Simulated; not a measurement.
C₄H₁₁NSi: several calculations on one system

## 1. Relaxation

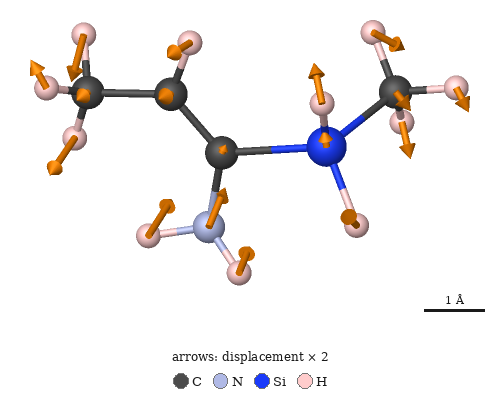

This is a relaxation of C4H11NSi. The starting structure is drawn; orange arrows show the displacements, magnified 2 times. The two geometries are superimposed by the best rigid fit.

The picture is a ball-and-stick view, seen face on.

The run was meant to prepare an end point of a later path (inversion) calculation, from a guessed geometry; whether the relaxed structure still is that end point isn't judged here.

The calculation used an electronic-structure code, RKS PBE/6-31G*.

The input:
```yaml
crystal:
  periodic: [false, false, false]
  atoms:
    - { symbol: C, position_ang: [-1.2657, -1.6094, -1.7165] }
    - { symbol: C, position_ang: [-1.002, -0.7119, -0.5424] }
    - { symbol: C, position_ang: [0.1821, -0.4944, -0.0089] }
    - { symbol: "N", position_ang: [1.4692, -1.0604, -0.4401] }
    - { symbol: Si, position_ang: [0.3685, 0.6866, 1.4938] }
    - { symbol: C, position_ang: [0.531, 2.4614, 0.9345] }
    - { symbol: H, position_ang: [-1.9362, -2.3898, -1.4216] }
    - { symbol: H, position_ang: [-1.8091, -0.9524, -2.4832] }
    - { symbol: H, position_ang: [-0.4243, -1.9667, -2.169] }
    - { symbol: H, position_ang: [-1.8705, -0.2141, -0.0938] }
    - { symbol: H, position_ang: [1.2519, -1.9236, -0.9519] }
    - { symbol: H, position_ang: [2.1133, -1.1885, 0.3114] }
    - { symbol: H, position_ang: [1.5183, 0.3102, 2.2735] }
    - { symbol: H, position_ang: [-0.8613, 0.5483, 2.3891] }
    - { symbol: H, position_ang: [-0.346, 2.7407, 0.3618] }
    - { symbol: H, position_ang: [1.4202, 2.6062, 0.3195] }
    - { symbol: H, position_ang: [0.6416, 3.1574, 1.784] }
basis:
  gaussian: { orbitals: "6-31G*" }
hamiltonian:
  xc: pbe
relax:
  f_tol: 0.015
  max_steps: 40
```

Run as
```bash
dft run input.yaml --threads 2 --pin off --max-ram 3072MiB --backend cpu --events-out ev --progress --plain --runs-dir out
```

**Atoms of which element are displaced furthest, and by how much?**

Hydrogen: up to 0.64 Å, against 0.43 Å for nitrogen.

**What did the optimiser do to the structure, and how much energy did it gain?**

After 16 geometry steps the energy has fallen by 11.6 kcal/mol. Largest force component: 3.6 eV/Å at the start, 0.012 eV/Å at the end. The forces were under the threshold at step 14 (counted from 0), but the run went on from there. The atom that moves furthest after the best rigid fit is H11 (0.64 Å). By element the largest moves are H 0.64 Å, N 0.43 Å, C 0.21 Å, Si 0.15 Å. Near-neighbour distances that change, for instance: C1–H9 1.020 → 1.108 Å, Si5–H13 1.439 → 1.511 Å, C3–N4 1.471 → 1.411 Å, C2–C3 1.317 → 1.363 Å. Bond angles that change, for instance: C3–N4–H11 106.5° → 114.5°, C2–C1–H8 105.3° → 112.5°, H7–C1–H9 112.6° → 106.9°. Among other motions, groups turn about C1–C2 by about 35°, C3–Si5 by about 25°. Cost: 54 s on 2 threads of Arm Neoverse V1, on a shared host, peak memory 0.17 GiB.

## 2. Relaxation

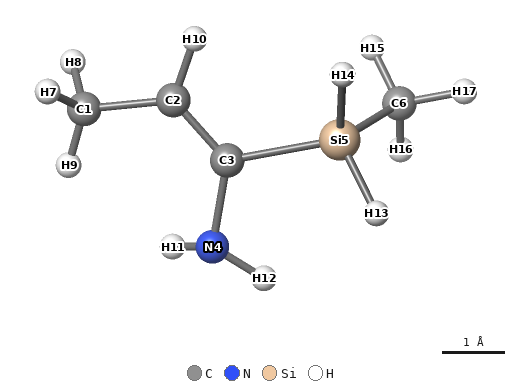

Starting structure of C$_{4}$H$_{11}$NSi. Style: ball-and-stick. Shown at a tilt.

The run was meant to prepare an end point of a later path (inversion) calculation, from a guessed geometry; whether the relaxed structure still is that end point isn't judged here.

Method: RKS PBE/6-31G*.

The input:
```yaml
crystal:
  periodic: [false, false, false]
  atoms:
    - { symbol: C, position_ang: [-1.2657, -1.6094, -1.7165] }
    - { symbol: C, position_ang: [-1.002, -0.7119, -0.5424] }
    - { symbol: C, position_ang: [0.1821, -0.4944, -0.0089] }
    - { symbol: "N", position_ang: [1.4692, -1.0604, -0.4401] }
    - { symbol: Si, position_ang: [0.3685, 0.6866, 1.4938] }
    - { symbol: C, position_ang: [0.531, 2.4614, 0.9345] }
    - { symbol: H, position_ang: [-1.9362, -2.3898, -1.4216] }
    - { symbol: H, position_ang: [-1.8091, -0.9524, -2.4832] }
    - { symbol: H, position_ang: [-0.4243, -1.9667, -2.169] }
    - { symbol: H, position_ang: [-1.8705, -0.2141, -0.0938] }
    - { symbol: H, position_ang: [1.45347, -1.07304, -1.46668] }
    - { symbol: H, position_ang: [2.25667, -0.58351, -0.05475] }
    - { symbol: H, position_ang: [1.5183, 0.3102, 2.2735] }
    - { symbol: H, position_ang: [-0.8613, 0.5483, 2.3891] }
    - { symbol: H, position_ang: [-0.346, 2.7407, 0.3618] }
    - { symbol: H, position_ang: [1.4202, 2.6062, 0.3195] }
    - { symbol: H, position_ang: [0.6416, 3.1574, 1.784] }
basis:
  gaussian: { orbitals: "6-31G*" }
hamiltonian:
  xc: pbe
relax:
  f_tol: 0.015
  max_steps: 40
```

Command:
```bash
dft run input.yaml --threads 2 --pin off --max-ram 3072MiB --backend cpu --events-out ev --progress --plain --runs-dir out
```

> Where does the relaxation end?

The energy falls by 51.4 kJ/mol in 23 accepted moves (25 points after the start). Largest force component: 3.5 eV/Å at the start, 0.012 eV/Å at the end. The line search rejected the trial steps at points 16, 20 of the run, counted from 0. The atom that moves furthest after the best rigid fit is H12 (1.05 Å). By element the largest moves are H 1.05 Å, N 0.53 Å, C 0.47 Å, Si 0.30 Å. Near-neighbour distances that change, for instance: C1–H9 1.020 → 1.108 Å, Si5–H13 1.439 → 1.506 Å, C3–N4 1.471 → 1.409 Å, C2–C3 1.317 → 1.363 Å. Bond angles that change, for instance: C3–N4–H11 106.5° → 114.6°, H7–C1–H9 112.6° → 106.7°, C2–C1–H8 105.3° → 111.1°. Among other motions, groups turn about C3–Si5 by about 40°, C1–C2 by about 25°, C3–N4 by about 25°. The run took 82 s on 2 threads of Arm Neoverse V1, with other jobs on the host, peak memory 0.17 GiB.

Step by step:

```json
{"step": "0", "E − E(0), kJ/mol": "0.00", "largest force component, eV/Å": "3.4535", "note": ""}
{"step": "1", "E − E(0), kJ/mol": "-38.78", "largest force component, eV/Å": "1.3394", "note": ""}
{"step": "2", "E − E(0), kJ/mol": "-44.62", "largest force component, eV/Å": "0.2537", "note": ""}
{"step": "3", "E − E(0), kJ/mol": "-45.61", "largest force component, eV/Å": "0.2137", "note": ""}
{"step": "4", "E − E(0), kJ/mol": "-46.33", "largest force component, eV/Å": "0.2141", "note": ""}
{"step": "5", "E − E(0), kJ/mol": "-46.76", "largest force component, eV/Å": "0.0972", "note": ""}
{"step": "6", "E − E(0), kJ/mol": "-47.07", "largest force component, eV/Å": "0.0668", "note": ""}
{"step": "7", "E − E(0), kJ/mol": "-47.59", "largest force component, eV/Å": "0.2035", "note": ""}
{"step": "8", "E − E(0), kJ/mol": "-47.99", "largest force component, eV/Å": "0.1935", "note": ""}
{"step": "9", "E − E(0), kJ/mol": "-48.75", "largest force component, eV/Å": "0.2458", "note": ""}
{"step": "10", "E − E(0), kJ/mol": "-49.17", "largest force component, eV/Å": "0.2590", "note": ""}
{"step": "11", "E − E(0), kJ/mol": "-49.52", "largest force component, eV/Å": "0.2332", "note": ""}
{"step": "12", "E − E(0), kJ/mol": "-49.98", "largest force component, eV/Å": "0.1429", "note": ""}
{"step": "13", "E − E(0), kJ/mol": "-50.26", "largest force component, eV/Å": "0.0625", "note": ""}
{"step": "14", "E − E(0), kJ/mol": "-50.39", "largest force component, eV/Å": "0.1729", "note": ""}
{"step": "15", "E − E(0), kJ/mol": "-50.65", "largest force component, eV/Å": "0.0562", "note": ""}
{"step": "16", "E − E(0), kJ/mol": "-50.56", "largest force component, eV/Å": "0.2145", "note": "rejected"}
{"step": "17", "E − E(0), kJ/mol": "-50.93", "largest force component, eV/Å": "0.0446", "note": ""}
{"step": "18", "E − E(0), kJ/mol": "-51.03", "largest force component, eV/Å": "0.1238", "note": ""}
{"step": "19", "E − E(0), kJ/mol": "-51.15", "largest force component, eV/Å": "0.0742", "note": ""}
{"step": "20", "E − E(0), kJ/mol": "-50.70", "largest force component, eV/Å": "0.2657", "note": "rejected"}
{"step": "21", "E − E(0), kJ/mol": "-51.30", "largest force component, eV/Å": "0.0426", "note": ""}
{"step": "22", "E − E(0), kJ/mol": "-51.37", "largest force component, eV/Å": "0.0670", "note": ""}
{"step": "23", "E − E(0), kJ/mol": "-51.40", "largest force component, eV/Å": "0.0257", "note": ""}
{"step": "24", "E − E(0), kJ/mol": "-51.41", "largest force component, eV/Å": "0.0082", "note": ""}
{"step": "25", "E − E(0), kJ/mol": "-51.42", "largest force component, eV/Å": "0.0119", "note": ""}
```

Final geometry:

```xyz
17

C    -1.2587   -1.8058   -1.6591
C    -1.1018   -0.8728   -0.4877
C     0.0703   -0.3143   -0.0731
N     1.3210   -0.6039   -0.6544
Si    0.0909    0.7956    1.4539
C     0.9713    2.4424    1.1090
H    -1.1078   -2.8674   -1.3790
H    -2.2695   -1.7301   -2.0951
H    -0.5397   -1.5864   -2.4729
H    -2.0023   -0.6586    0.0976
H     1.2703   -1.0679   -1.5661
H     1.9607    0.1916   -0.7001
H     0.7911    0.1213    2.6039
H    -1.3366    1.0429    1.8499
H     0.4820    2.9926    0.2877
H     2.0313    2.2920    0.8381
H     0.9533    3.0841    2.0065
```

After the run, drawn alike:

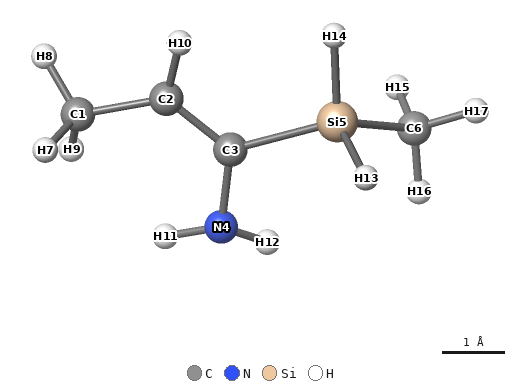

## 3. Path

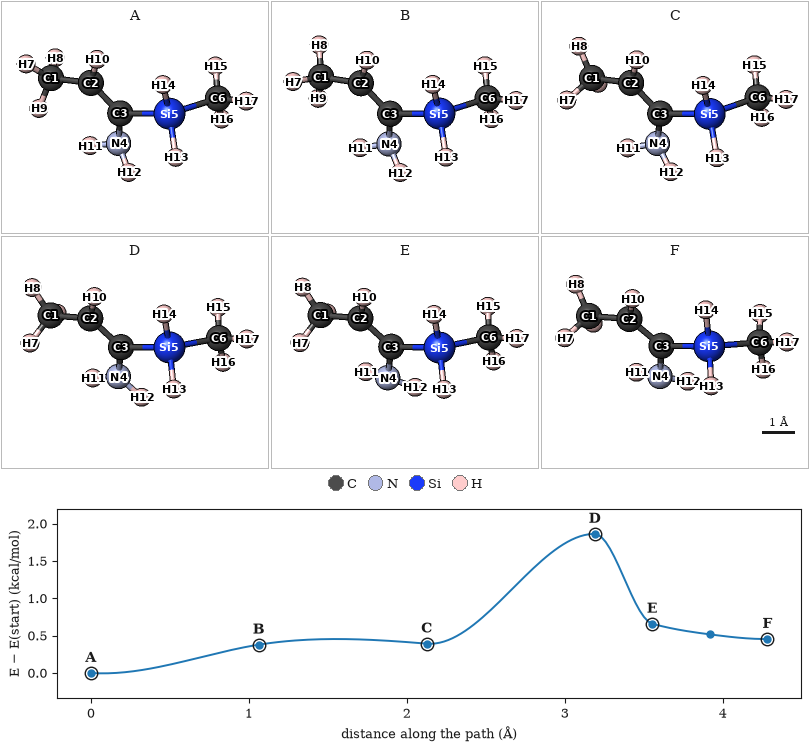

A nudged-elastic-band calculation for C₄H₁₁NSi. Images are numbered from 0 (start) to 6 (end). Frames A to F are images 0, 1, 2, 3, 4, 6. Style: ball-and-stick. Shown at a tilt.

Method: RKS PBE/6-31G*. Set-up: 5 movable images; climbing image; force threshold 0.03 eV/Å; iteration limit 60; starting path through a guess of the saddle point.

**Read off the barrier and say what moves.**

The energy climbs by 1.86 kcal/mol to image 3 and then falls by 1.41 kcal/mol, so the end point sits at +0.45 kcal/mol. The motion is an umbrella inversion at N4. No bond forms or breaks between the ends. Bond angles that change up to the highest image, for instance: C3–N4–H12 114.0° → 122.1°, H11–N4–H12 110.0° → 116.8°. The band converged in 29 iterations. The largest component of the band force went from 7.9 to 0.03 eV/Å. The climbing image converged on the top of the path. Its vibrational analysis gives one imaginary mode (480i cm⁻¹), as a transition state must have.

Cost: 6.6 min on 2 threads of Arm Neoverse V1 (shared host), peak memory 0.18 GiB.
